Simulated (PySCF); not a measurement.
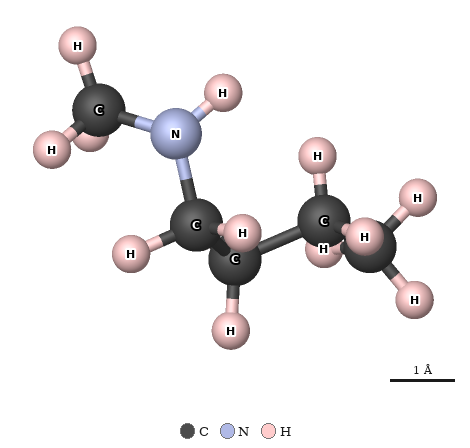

The structure (ball-and-stick view, seen at a tilt). Bond lengths as drawn: C–C 1.52 to 1.54 Å, C–H 1.03 to 1.14 Å, C–N 1.42 to 1.47 Å and H–N 1.00 Å.

# NMR shielding calculation, with input and output: C5H13N

C5H13N (n-butylmethylamine), SMILES CCCCNC, computed with GIAO KT2/pcSseg-1 NMR shielding, non-relativistic, IEF-PCM cyclohexane (PySCF 2.14.0).

The geometry comes from this level: GFN2-xTB, MD frame at 7476 fs, 350 K. Figures and captions count atoms from 1; the log counts them from 0 in places.

Input
```
{"job": {"kind": "nmr", "xc": "KT2", "basis": "pcSseg-1", "pop": false, "solvent": "cyclohexane"}, "charge": 0, "multiplicity": 1}
C     -3.972962     3.991959     4.949998
C     -3.703497     2.770350     5.836854
C     -4.985140     2.101834     6.315334
C     -4.542449     0.942564     7.233144
N     -3.921822     1.278393     8.518362
C     -4.834556     1.658189     9.535693
H     -4.857826     4.545159     5.317046
H     -3.111828     4.673224     5.004900
H     -3.996295     3.973400     3.854743
H     -3.234208     3.175773     6.656676
H     -3.009653     2.051538     5.314089
H     -5.670814     1.714826     5.522996
H     -5.491585     2.845380     6.932126
H     -3.766073     0.370381     6.733340
H     -5.425382     0.306094     7.588058
H     -3.113579     1.859492     8.495366
H     -5.567725     2.417592     9.267007
H     -5.497492     0.813951     9.598339
H     -4.487364     1.903772    10.513778
```

The first line tells a small driver script what to run in PySCF; the rest is the geometry in Å.

Hardware: 1 CPU thread, shared host.

Launch command:
```bash
OMP_NUM_THREADS=1 python <driver script> task.json out
```

The program's output
```
coarse grid: 14552 points
cycle   1  E = -257.2685269797  dE =  3.166e-01  |g| = 5.774e-01  |ddm| = 3.634e+00
cycle   2  E = -257.1605784588  dE =  1.079e-01  |g| = 8.706e-01  |ddm| = 1.587e+00
cycle   3  E = -257.3625617733  dE = -2.020e-01  |g| = 7.510e-02  |ddm| = 1.022e+00
cycle   4  E = -257.3635731764  dE = -1.011e-03  |g| = 3.343e-02  |ddm| = 9.457e-02
cycle   5  E = -257.3638011045  dE = -2.279e-04  |g| = 6.807e-03  |ddm| = 3.400e-02
cycle   6  E = -257.3638103404  dE = -9.236e-06  |g| = 2.582e-03  |ddm| = 9.091e-03
final grid: 136872 points
cycle   7  E = -257.3548264658  dE = -2.309e-04  |g| = 1.473e-02  |ddm| = 4.878e-02
cycle   8  E = -257.3547584735  dE =  6.799e-05  |g| = 2.175e-02  |ddm| = 3.470e-02
cycle   9  E = -257.3548794615  dE = -1.210e-04  |g| = 1.808e-03  |ddm| = 2.279e-02
cycle  10  E = -257.3548800882  dE = -6.267e-07  |g| = 5.395e-04  |ddm| = 1.880e-03
cycle  11  E = -257.3548801528  dE = -6.463e-08  |g| = 1.067e-04  |ddm| = 5.302e-04
cycle  12  E = -257.3548801553  dE = -2.460e-09  |g| = 3.978e-05  |ddm| = 1.511e-04
cycle  13  E = -257.3548801557  dE = -4.029e-10  |g| = 5.686e-06  |ddm| = 3.902e-05
```

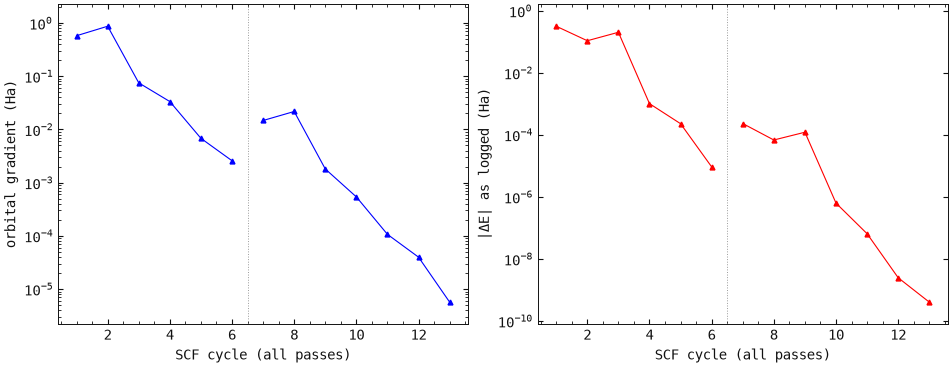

Convergence of the self-consistent field: orbital gradient and size of the energy change against the SCF cycle. The dotted line marks the change from a coarse to the final integration grid. The first 6 cycles use a coarse grid, the final grid takes over at cycle 7, and the field converges after 13 cycles in all.

```
converged SCF energy = -257.3548801557

GIAO shielding tensors (ppm)
atom      isotropic    diamagn.    paramagn.     s11        s22        s33       span
  0 C      171.227     249.174     -77.947    153.780    162.905    196.996     43.216
  1 C      160.171     249.906     -89.735    138.017    170.180    172.317     34.301
  2 C      151.812     248.921     -97.109    134.748    151.536    169.151     34.403
  3 C      120.982     240.784    -119.802     98.161    125.232    139.553     41.392
  4 N      237.786     319.190     -81.404    197.821    240.500    275.036     77.215
  5 C      152.985     225.600     -72.615    128.786    136.104    194.064     65.277
  6 H       30.624      27.536       3.088     25.914     29.349     36.609     10.695
  7 H       30.244      33.023      -2.779     25.237     28.305     37.188     11.951
  8 H       30.113      38.059      -7.946     26.507     27.117     36.715     10.208
  9 H       31.159      36.281      -5.122     24.818     33.734     34.926     10.108
 10 H       29.816      42.656     -12.840     25.144     29.499     34.807      9.663
 11 H       29.803      33.784      -3.981     25.312     28.764     35.333     10.021
 12 H       29.880      29.169       0.710     25.858     30.452     33.330      7.471
 13 H       28.184      37.846      -9.662     22.600     28.751     33.200     10.600
 14 H       27.643      29.909      -2.266     22.720     27.892     32.319      9.600
 15 H       31.645      37.376      -5.731     23.034     31.528     40.374     17.340
 16 H       29.319      18.151      11.168     23.856     28.300     35.801     11.945
 17 H       29.937      17.076      12.861     25.297     28.027     36.487     11.190
 18 H       29.477      16.959      12.518     25.650     26.308     36.473     10.823
```

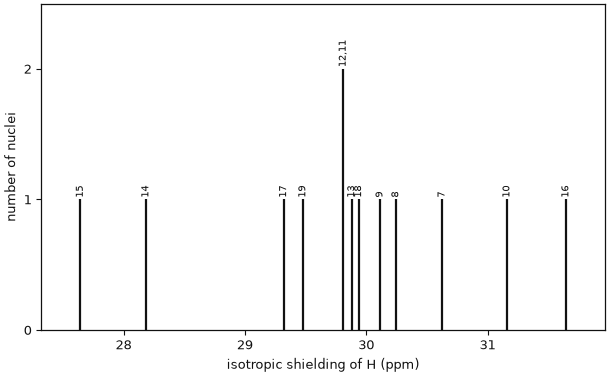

Isotropic shieldings of the hydrogen nuclei in this fixed geometry, labelled by atom number; shielding grows to the right, so chemical shift grows to the left. The least shielded is H15 (27.6 ppm), the most shielded H16 (31.6 ppm).

Key numbers

```tsv
quantity	value
outcome	converged
total energy	−257.354880 hartree
HOMO	−4.67 eV
LUMO	0.67 eV
dipole moment	0.92 D
isotropic shielding, C	121.0 to 171.2 ppm
isotropic shielding, N	237.8 ppm
isotropic shielding, H	27.6 to 31.6 ppm
wall time	31 s
peak memory	0.75 GiB
```

Hardware: one thread of Arm Neoverse N1. The machine was shared with other jobs.
